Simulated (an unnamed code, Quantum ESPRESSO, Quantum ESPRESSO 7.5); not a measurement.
## Band edges of 1T-SrCl2, 1 layer under strain

Wanted: deformation of the bands of 1T-SrCl2, 1 layer, driven from Python.

Method: plane-wave DFT, PBE, GBRV ultrasoft pseudopotentials (geometry by the unnamed code with PAW datasets; geometry under PBE), in Quantum ESPRESSO 7.5.

## 1. Set-up

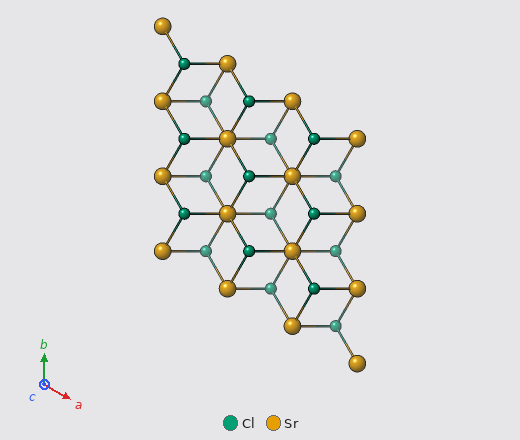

The cell as given, from above (chlorine teal, strontium orange). 3×3×1 cells are drawn. Some periodic images of atoms are drawn too.

The cell holds 3 atoms: 2 Cl and 1 Sr. Its edges and angles: a = 4.008 Å, b = 4.008 Å, c = 18.471 Å, α = 90.0°, β = 90.0°, γ = 120.0°. It derives from SrCl2. Vacuum lies along c.

This sheet is a model structure: its symmetry is held, and its stability is not tested here.

## 2. Relaxation with the unnamed code

The geometry comes first, from a plane-wave PAW code, so that the later runs on this slab share one structure.

Contents of input.yaml:

```yaml
crystal:
  lattice:
    - [4.008065, 0.0, 0.0]
    - [-2.0040325, 3.47108611, 0.0]
    - [0.0, 0.0, 18.4708469102]
  atoms:
    - { symbol: Cl, position: [0.6666666667, 0.3333333333, 0.4060452689] }
    - { symbol: Sr, position: [0.0, 0.0, 0.5] }
    - { symbol: Cl, position: [0.3333333333, 0.6666666667, 0.5939547311] }
kpoints:
  mp_grid: { grid: [12, 12, 1] }
hamiltonian:
  xc: pbe
scf:
  occupations: { method: fermi_dirac, width: 0.05 }
  convergence: { dr2_threshold: 1.0e-08 }
efield:
  axis: 3
  dipole_correction: true
  ramp_position: 0.97
  ramp_width: 0.04
relax:
  f_tol: 0.01
  cell: { fix: [c, alpha, beta] }
output:
  write_potential: true
  write_density: true
  volumetric_format: npy
```

The run is started by

```bash
> dft run input.yaml --threads 2 --pin off --max-ram 4096MiB --backend cpu --events-out ev --progress --plain --runs-dir out
```

Numbers of over 12 decimals in the logs are rounded to 6 here.

The program printed:

```text
Warning: relax.cell: scf.convergence.dr2_threshold = 1e-8 eV is looser than the 3e-10 eV advised for a relaxation that steers and ends on the stress (1e-10 eV for each atom of the cell: 3). What an SCF threshold leaves in a stress goes as its square root, and in the free energy as the threshold itself, and one threshold admits the most on a small cell: [figures from the program's tests cut] Set scf.convergence.dr2_threshold to 3e-10 eV or tighter. The threshold is an SCF's pass mark: one that does not reach it within its budget of iterations ends unconverged, or closes short of it on a stop that the run arms, and scf.convergence.dr2_threshold's page says what that costs each kind of run
Engine: dft, aarch64-unknown-linux-gnu
Pseudopotentials: kind: paw
Pseudopotential: Cl, paw, valence charge 7, recommended cutoff 420 eV (normal), Cl.paw
Pseudopotential: Sr, paw, valence charge 10, recommended cutoff 420 eV (normal), Sr.paw
Functional definition: PBE
  parameter kappa = 0.804
  parameter beta = 0.066725
  exchange = pbe_x(kappa = kappa, mu = beta*pi^2/3)
  correlation = pbe_c(beta = beta)
Crystal: 3 atoms, lattice volume = 256.973 Å³
Basis set: ecut = 420 eV, 5041 PW (Γ), exchange–correlation on 54×54×250 points (8 copies of the dense FFT grid, shifted against one another)
Bands: 16, of which v1, the nominal top of the filled ones, is band 12 counted from 1 (11 counted from 0)
Symmetry: 6 space group operations
k-points: 19 of 144 (time reversal used)
Non-local potential: Cl, projectors of the file, l = 0: 2, l = 1: 2, l = 2: 2
Non-local potential: Sr, projectors of the file, l = 0: 3, l = 1: 2, l = 2: 2
PAW form: soft (Blöchl's): semilocal exchange-correlation on the pseudo side does not see the compensation charge
PAW one-centre angular grid: Cl, 110 points (default); XC on 64 Gauss nodes
PAW one-centre angular grid: Sr, 110 points (default); XC on 64 Gauss nodes
Initial density: superposition of atomic densities (neutral atoms: chi_scale 0, normalization atom), corrected by the library's trained network
Initial wavefunctions: pseudopotential atomic-orbital guess
Functional: x = pbe(κ = 0.804, μ = 0.219515), c = pbe(β = 0.066725)
SCF iter   1: F=—  HF=-5710.221744 eV  |F-HF|=—  |Δ(HF+E_count)|=         —  Δρ=5.19e-4  dr2=3.81e-3  ethr=1.77e-3  p=-0.000 e·Å  D=-4.94e-5 V/Å  ΔV_dip=0.00 eV  dr2_dipole=5.14e-9  V_vac-E_F(+/−)=5.50/5.50 eV  ⟨swp⟩=13.3  Hψ=2921  notcnv=0
efield: sawtooth ramp at fractional position 0.9700 (set: `efield.ramp_position`, or a place that a band, a saddle search or an elastic batch's reference lends), width 0.0400; the density the first Hamiltonian is built on has a dipole p = -0.000 e·Å; the dipole correction subtracts the counter field D = -4.94e-5 V/Å, which shifts the + side's vacuum level by +0.00 eV against the − side's; the planar-averaged density in the ramp window peaks in size at 1.7e-6 e/Å³
preconditioner: auto → none  [insulator: Δε(μ)=5.201 eV  Ē_g=13.834 eV  σ=0.050 eV  W_gap=1.00  n_scr=16 (ndim 8)  ℏωp=10.9 eV  f_vac=0.638  D(μ)=0.00/eV (n_scr^D=0)  ε∞_Penn≈1.6]
SCF iter   2: F=—  HF=-5710.223506 eV  |F-HF|=—  |Δ(HF+E_count)|=   1.76e-3  Δρ=5.11e-4  dr2=2.46e-3  ethr=1.59e-5  p=-0.000 e·Å  D=-6.82e-6 V/Å  ΔV_dip=0.00 eV  dr2_dipole=9.67e-11  V_vac-E_F(+/−)=5.69/5.69 eV  ⟨swp⟩=2.6  Hψ=780  notcnv=0
SCF iter   3: F=—  HF=-5710.223246 eV  |F-HF|=—  |Δ(HF+E_count)|=   2.60e-4  Δρ=1.82e-4  dr2=1.96e-4  ethr=1.02e-5  p=-0.000 e·Å  D=-1.16e-5 V/Å  ΔV_dip=0.00 eV  dr2_dipole=1.61e-10  V_vac-E_F(+/−)=5.68/5.68 eV  ⟨swp⟩=2.0  Hψ=426  notcnv=0
SCF iter   4: F=—  HF=-5710.223787 eV  |F-HF|=—  |Δ(HF+E_count)|=   5.41e-4  Δρ=6.31e-5  dr2=3.08e-5  ethr=8.15e-7  p=-0.000 e·Å  D=-2.98e-6 V/Å  ΔV_dip=0.00 eV  dr2_dipole=3.97e-13  V_vac-E_F(+/−)=5.73/5.73 eV  ⟨swp⟩=2.1  Hψ=466  notcnv=0
SCF iter   5: F=—  HF=-5710.223921 eV  |F-HF|=—  |Δ(HF+E_count)|=   1.34e-4  Δρ=1.51e-5  dr2=8.82e-7  ethr=1.28e-7  p=-0.000 e·Å  D=-3.92e-6 V/Å  ΔV_dip=0.00 eV  dr2_dipole=1.46e-10  V_vac-E_F(+/−)=5.75/5.75 eV  ⟨swp⟩=2.1  Hψ=455  notcnv=0
SCF iter   6: F=—  HF=-5710.223890 eV  |F-HF|=—  |Δ(HF+E_count)|=   3.05e-5  Δρ=8.30e-6  dr2=1.93e-7  ethr=3.68e-9  p=0.000 e·Å  D=4.68e-6 V/Å  ΔV_dip=-0.00 eV  dr2_dipole=2.30e-10  V_vac-E_F(+/−)=5.75/5.75 eV  ⟨swp⟩=2.1  Hψ=510  notcnv=0
SCF iter   7: F=—  HF=-5710.223890 eV  |F-HF|=—  |Δ(HF+E_count)|=   1.50e-8  Δρ=3.44e-6  dr2=4.07e-8  ethr=8.04e-10  p=-0.000 e·Å  D=-1.87e-5 V/Å  ΔV_dip=0.00 eV  dr2_dipole=3.61e-9  V_vac-E_F(+/−)=5.75/5.75 eV  ⟨swp⟩=2.0  Hψ=532  notcnv=0
SCF iter   8: F=—  HF=-5710.223890 eV  |F-HF|=—  |Δ(HF+E_count)|=   1.06e-8  Δρ=1.59e-6  dr2=1.04e-8  ethr=4.17e-11  p=0.000 e·Å  D=1.01e-5 V/Å  ΔV_dip=-0.00 eV  dr2_dipole=1.08e-9  V_vac-E_F(+/−)=5.75/5.75 eV  ⟨swp⟩=10.3  Hψ=2284  notcnv=0
SCF iter   9: F=-5710.223890 eV  HF=-5710.223890 eV  |F-HF|=6.14e-10  |Δ(HF+E_count)|=   3.27e-9  Δρ=5.18e-7  dr2=8.94e-10  ethr=4.17e-11  p=0.000 e·Å  D=4.85e-7 V/Å  ΔV_dip=-0.00 eV  dr2_dipole=3.43e-12  V_vac-E_F(+/−)=5.75/5.75 eV  ⟨swp⟩=9.4  Hψ=2068  notcnv=0
SCF 1 converged in 9 iterations: F = -5710.223890 eV  dr2 = 8.94e-10
  greatest PAW one-centre occupation: 0.987 electrons in one spin orbital (limit 2), on the Sr atom at site 1 (counted from 0), in its partial waves of l = 0
relax step   1: F+E_penalty+E_count = -5710.22389016 eV  Δ(F+E_penalty+E_count) = +0.000e0 eV  max|allowed force component| = 4.527e-1 eV/Å  Δτ_max = 0.0000 Å  P = +0.573 GPa  Ω = 256.973 Å³  fix = [c, alpha, beta]  reactions: c -0.980 GPa  (9 SCF iters, accepted)
Crystal: 3 atoms, lattice volume = 277.487 Å³
Basis set: ecut = 420 eV, 5347 PW (Γ), exchange–correlation on 54×54×250 points (8 copies of the dense FFT grid, shifted against one another)
Initial density: handed on by an earlier stage of this run
Initial wavefunctions: those handed on with the density
iter 1 solved again at ethr=4.91e-4 eV; its pass at ethr=3.10e-3 eV (dr2=1.18e-1 eV) is discarded
SCF iter   1: F=—  HF=-5710.487208 eV  |F-HF|=—  |Δ(HF+E_count)|=         —  Δρ=3.83e-3  dr2=1.18e-1  ethr=4.91e-4  p=0.000 e·Å  D=7.79e-7 V/Å  ΔV_dip=-0.00 eV  dr2_dipole=4.69e-12  V_vac-E_F(+/−)=5.47/5.47 eV  ⟨swp⟩=1.2  Hψ=2723  notcnv=0
[...]
SCF iter   6: F=—  HF=-5710.557198 eV  |F-HF|=—  |Δ(HF+E_count)|=   3.17e-5  Δρ=3.23e-6  dr2=1.77e-8  ethr=3.27e-9  p=-0.000 e·Å  D=-2.14e-7 V/Å  ΔV_dip=0.00 eV  dr2_dipole=5.81e-14  V_vac-E_F(+/−)=5.00/5.00 eV  ⟨swp⟩=2.1  Hψ=436  notcnv=0
SCF iter   7: F=-5710.557198 eV  HF=-5710.557198 eV  |F-HF|=5.09e-11  |Δ(HF+E_count)|=   4.00e-8  Δρ=5.75e-7  dr2=8.90e-10  ethr=4.17e-11  p=-0.000 e·Å  D=-4.41e-7 V/Å  ΔV_dip=0.00 eV  dr2_dipole=4.11e-13  V_vac-E_F(+/−)=5.00/5.00 eV  ⟨swp⟩=10.0  Hψ=2202  notcnv=0
SCF 3 converged in 7 iterations: F = -5710.557198 eV  dr2 = 8.90e-10
relax step   3: F+E_penalty+E_count = -5710.55719775 eV  Δ(F+E_penalty+E_count) = -1.020e-1 eV  max|allowed force component| = 1.152e-1 eV/Å  Δτ_max = 0.1077 Å  P = +0.427 GPa  Ω = 300.291 Å³  energy of the carried Pulay correction = -1.809e-4 eV  fix = [c, alpha, beta]  reactions: c +0.175 GPa  (7 SCF iters, accepted)
[...]
relax step   4: F+E_penalty+E_count = -5710.56782733 eV  Δ(F+E_penalty+E_count) = -1.063e-2 eV  max|allowed force component| = 7.757e-2 eV/Å  Δτ_max = 0.0565 Å  P = -0.277 GPa  Ω = 328.713 Å³  energy of the carried Pulay correction = -2.852e-4 eV  fix = [c, alpha, beta]  reactions: c -0.108 GPa  (7 SCF iters, accepted)
[...]
relax step   5: F+E_penalty+E_count = -5710.58023220 eV  Δ(F+E_penalty+E_count) = -1.240e-2 eV  max|allowed force component| = 8.983e-3 eV/Å  Δτ_max = 0.0234 Å  P = -0.021 GPa  Ω = 316.984 Å³  energy of the carried Pulay correction = -2.434e-4 eV  fix = [c, alpha, beta]  reactions: c -0.015 GPa  (6 SCF iters, accepted)
Basis set: ecut = 420 eV, 6247 PW (Γ), exchange–correlation on 60×60×250 points (8 copies of the dense FFT grid, shifted against one another)
Initial wavefunctions: pseudopotential atomic-orbital guess (no wavefunctions were taken with the density)
iter 1 solved again at ethr=1.70e-6 eV; its pass at ethr=3.10e-3 eV (dr2=4.08e-4 eV) is discarded
SCF iter   1: F=—  HF=-5710.581340 eV  |F-HF|=—  |Δ(HF+E_count)|=         —  Δρ=1.18e-4  dr2=4.98e-6  ethr=1.70e-6  p=0.000 e·Å  D=2.29e-5 V/Å  ΔV_dip=-0.00 eV  dr2_dipole=1.21e-10  V_vac-E_F(+/−)=4.99/4.99 eV  ⟨swp⟩=3.8  Hψ=3814  notcnv=0
efield: sawtooth ramp at fractional position 0.9700 (set: `efield.ramp_position`, or a place that a band, a saddle search or an elastic batch's reference lends), width 0.0400; the density the first Hamiltonian is built on has a dipole p = 0.000 e·Å; the dipole correction subtracts the counter field D = 2.29e-5 V/Å, which shifts the + side's vacuum level by -0.00 eV against the − side's; the planar-averaged density in the ramp window peaks in size at 2.2e-7 e/Å³
preconditioner: auto → Resta (q_TF=auto, 1.775 Å⁻¹)  ε∞=1.5  [insulator: Δε(μ)=5.764 eV  Ē_g=13.765 eV  σ=0.050 eV  W_gap=1.00  n_scr=40 (ndim 8)  ℏωp=9.8 eV  f_vac=0.677  D(μ)=0.00/eV (n_scr^D=0)  ε∞_Penn≈1.5  vacuum switching on, ρ_ref=1.4e-2 e/Å³]
SCF iter   2: F=—  HF=-5710.581731 eV  |F-HF|=—  |Δ(HF+E_count)|=   3.91e-4  Δρ=5.99e-5  dr2=1.25e-6  ethr=2.08e-8  p=0.000 e·Å  D=1.88e-5 V/Å  ΔV_dip=-0.00 eV  dr2_dipole=5.97e-12  V_vac-E_F(+/−)=4.99/4.99 eV  ⟨swp⟩=2.4  Hψ=525  notcnv=0
SCF iter   3: F=—  HF=-5710.581881 eV  |F-HF|=—  |Δ(HF+E_count)|=   1.49e-4  Δρ=2.61e-6  dr2=2.71e-8  ethr=5.20e-9  p=0.000 e·Å  D=2.34e-5 V/Å  ΔV_dip=-0.00 eV  dr2_dipole=1.67e-10  V_vac-E_F(+/−)=4.99/4.99 eV  ⟨swp⟩=2.0  Hψ=456  notcnv=0
SCF iter   4: F=-5710.581881 eV  HF=-5710.581881 eV  |F-HF|=2.39e-9  |Δ(HF+E_count)|=   1.43e-7  Δρ=9.15e-7  dr2=9.28e-10  ethr=4.17e-11  p=0.000 e·Å  D=1.82e-5 V/Å  ΔV_dip=-0.00 eV  dr2_dipole=1.91e-11  V_vac-E_F(+/−)=4.99/4.99 eV  ⟨swp⟩=14.7  Hψ=2732  notcnv=0
SCF 6 converged in 4 iterations: F = -5710.581881 eV  dr2 = 9.28e-10
relax step   6: F+E_penalty+E_count = -5710.58188090 eV  Δ(F+E_penalty+E_count) = -1.649e-3 eV  max|allowed force component| = 9.202e-3 eV/Å  Δτ_max = 0.0000 Å  P = -0.013 GPa  Ω = 316.984 Å³  fix = [c, alpha, beta]  reactions: c -0.013 GPa  stress off target by 1.29e-2 GPa on what of the cell is left free  SCF on the basis re-selected at this cell (its energy is not comparable with the rows above)  (4 SCF iters)
basis re-selected at this cell: Δ(F+E_penalty+E_count) = -1.649e-3 eV, ΔP = +0.009 GPa vs the last step (what re-selecting the basis moved, of the pressure what is left beyond the Pulay correction that the steps carried, after the strain that the cell walked since its last selection, with what the two solves' SCF thresholds leave and, on support functions, any second-order correction that the steps lacked; it is no measure of the basis error at this ecutwfc). The dense FFT grid was sized anew with the basis: this SCF ran on 30×30×125 points, the steps before it on 27×27×125, so part of this shift can come from that change (see relax.cell in the input reference). [rest of the remark cut]
WARN: The output density's exchange-correlation potential varies sharply where the density is thin. Do not read a vacuum level from v_tot or v_xc, or from such a field of the output density. On a cell that repeats whose density bears no net charge and no dipole along the vacuum's axis use v_es (v_loc + v_h of the components); under efield.dipole_correction with no amplitude use v_es + v_field, which holds any externa [...]
SCF converged after 4 iterations
Free energy (F): -5710.581881 eV
Harris-Foulkes:  -5710.581881 eV  (|F-HF|=2.39e-9)
Internal energy: -5710.581881 eV  (E = F + TS)
E sigma→0 (E₀):  -5710.581881 eV
Fermi energy:    -2.146297 eV
Dipole field:    D = 0.000023 V/Å  (p = 0.000040 e·Å, saw-weighted, corrected)
Work function:   Φ+ = 4.9854 eV   Φ− = 4.9858 eV
Levels:          The Fermi level and band energies are counted from a zero that moves with the ramp; work functions are not
--- Per-component energies (eV) ---
  E_band       = -330.696744
  E_kinetic    = 567.485092
  E_local      = -6824.265228  (includes V_loc(G=0)·N_el)
  E_nonlocal   = 258.859943
  E_hartree    = 3054.397935
  E_xc         = -388.395252
  E_vxc        = -407.045966  (∫ρ·V_xc dr)
  E_paw        = -4013.333111  (= ΣΔE_a)
  E_vpaw       = -34.526605  (= ΣTr[D̂ρ^β])
  E_aug_tail   = 0.000179  (compensation charges beyond the density's cutoff)
  E_efield     = 0.000000  (sawtooth field / dipole correction)
  E_vefield    = -0.000101  (∫n·V_field dr)
  E_ewald      = 1634.668563
  E_smearing   = -0.000000  (= −TS)
  E_closure    = 0.000000  (closes the sum)
  Σ components = -5710.581881   (vs F -5710.581881, Δ=0.00e0)
--- Forces (eV/Å), atoms counted from 1 ---
  atom   1  Cl     0.00000000     0.00000000     0.00920039
  atom   2  Sr     0.00000000    -0.00000000    -0.00028256
  atom   3  Cl     0.00000000    -0.00000000    -0.00892213
  max |Σ_I F_I| component: 4.30e-6 eV/Å
--- Stress (GPa, compression-positive) ---
       -0.012926       0.000000      -0.000000
        0.000000      -0.012926      -0.000000
       -0.000000      -0.000000      -0.012814
  P = ⅓ Tr σ = -0.0129 GPa (-0.129 kbar)
--- Band table (eV; the first three rows and the last of 19) ---
  k-point 0: bands = [... 8 lower, -6.0880, -5.2881, -5.2881, -5.2097, 0.6474, 1.7863, 1.7863, 1.9885]
  k-point 1: bands = [... 8 lower, -6.0724, -5.3543, -5.3093, -5.1834, 0.7862, 1.6877, 1.8650, 2.0205]
  k-point 2: bands = [... 8 lower, -6.0287, -5.5028, -5.3669, -5.1356, 1.1169, 1.5793, 2.0861, 2.0887]
  k-point 18: bands = [... 8 lower, -6.0953, -5.5094, -5.4589, -5.4588, 1.8577, 2.1252, 2.1254, 3.7076]
--- Relaxed structure (5 steps of the walk, 5 accepted, 1 SCFs on fresh bases) ---
  F+E_penalty+E_count = -5710.58188090 eV   max|allowed force component| = 9.202e-3 eV/Å   (the final SCF, on the basis selected at the relaxed cell)
  cell:  # Å, volume = 316.9843 Å³
    - [4.451539, 0.0, 0]
    - [-2.225769, 3.855146, 0]
    - [0, 0, 18.4708469102]
  atoms:
    - { symbol: Cl, position: [0.666667, 0.333333, 0.424226] }
    - { symbol: Sr, position: [0, 0, 0.500002] }
    - { symbol: Cl, position: [0.333333, 0.666667, 0.575772] }
```

Run time: 18 s. Hardware: 2 threads of Arm Neoverse V2, shared host; peak memory 0.47 GiB.

The steps of the relaxation:

| step | energy less that of the first step (eV) | largest force component (eV/Å) | pressure (GPa) | volume (Å³) |
| --- | --- | --- | --- | --- |
| 1 | 0.0000 | 0.4527 | 0.57 | 256.97 |
| 2 | -0.2314 | 0.0708 | 0.84 | 277.49 |
| 3 | -0.3333 | 0.1152 | 0.43 | 300.29 |
| 4 | -0.3439 | 0.0776 | -0.28 | 328.71 |
| 5 | -0.3563 | 0.0090 | -0.02 | 316.98 |
| 6* | -0.3580 | 0.0092 | -0.01 | 316.98 |

Relaxation steps marked * repeat the geometry before them on a plane-wave basis chosen anew for their cell, so energy and pressure can jump there.

Forces are held to the 6 operations that the run works with; a distortion that breaks them can't arise in this run.

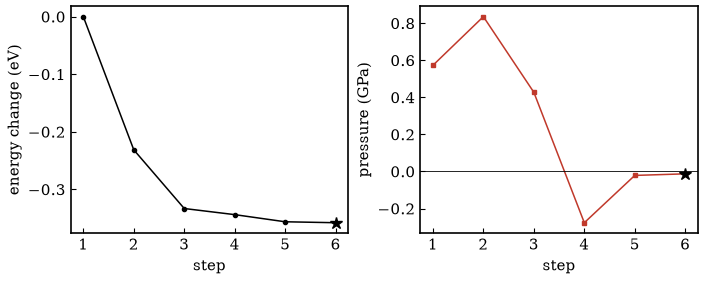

Energy and pressure along the relaxation. Stars mark steps on a basis chosen anew.

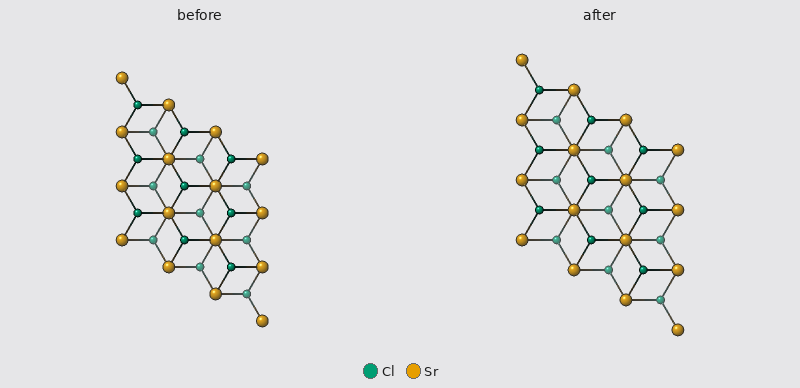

The structure before and after the relaxation, drawn at the same scale.

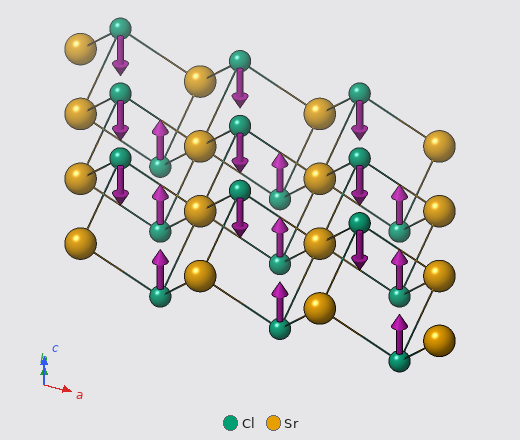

Displacements in the relaxation, exaggerated, measured against the changing cell; the longest in the cell stands for 0.34 Å. 3×3×1 cells are drawn. Some periodic images of atoms are drawn too.

| cell as run | before | after | change |
| --- | --- | --- | --- |
| a (Å) | 4.008 | 4.452 | +11.1 % |
| b (Å) | 4.008 | 4.452 | +11.1 % |

The atoms that moved most (Å, along periodic axes as changes of fractional coordinates times the final cell, across vacuum about the mean position):

| atom | dx | dy | dz | length |
| --- | --- | --- | --- | --- |
| Cl3 | 0.000 | 0.000 | -0.336 | 0.336 |
| Cl1 | 0.000 | 0.000 | 0.336 | 0.336 |

The relaxed structure:

```cif
data_structure
_symmetry_space_group_name_H-M 'P 1'
_symmetry_Int_Tables_number 1
_cell_length_a 4.4515
_cell_length_b 4.4515
_cell_length_c 18.4708
_cell_angle_alpha 90.000
_cell_angle_beta 90.000
_cell_angle_gamma 120.000
_cell_volume 316.98
loop_
_atom_site_label
_atom_site_type_symbol
_atom_site_fract_x
_atom_site_fract_y
_atom_site_fract_z
_atom_site_occupancy
Cl1 Cl 0.66667 0.33333 0.42423 1
Sr2 Sr 0.00000 0.00000 0.50000 1
Cl3 Cl 0.33333 0.66667 0.57577 1
```

Numbers from this step:

* free energy: -5710.5819 eV
* Fermi energy: -2.146 eV
* gap by band count: 5.765 eV
* symmetry operations: 6
* dipole along the normal: 4.01e-5 e·Å
* vacuum level at the upper face over a Fermi level inside the gap: 4.985 eV
* vacuum level at the lower face over a Fermi level inside the gap: 4.986 eV

(Part 1 of 2 ends here.)

[Logs are printed without paths, hosts, clocks, repeated set-up lines and the standing remarks that a program may print on its own settings, such as how far it seeks lower states.]

[Hosts, paths, dates, database ids (printed as entryN), source tags and the programs' standing remarks are cut or masked in the printed files.]

[Maps of the electrostatic potential energy from the unnamed code leave out the sawtooth potential of an applied field or a dipole correction, so their vacuum need not be flat; planar profiles and work functions include it.]
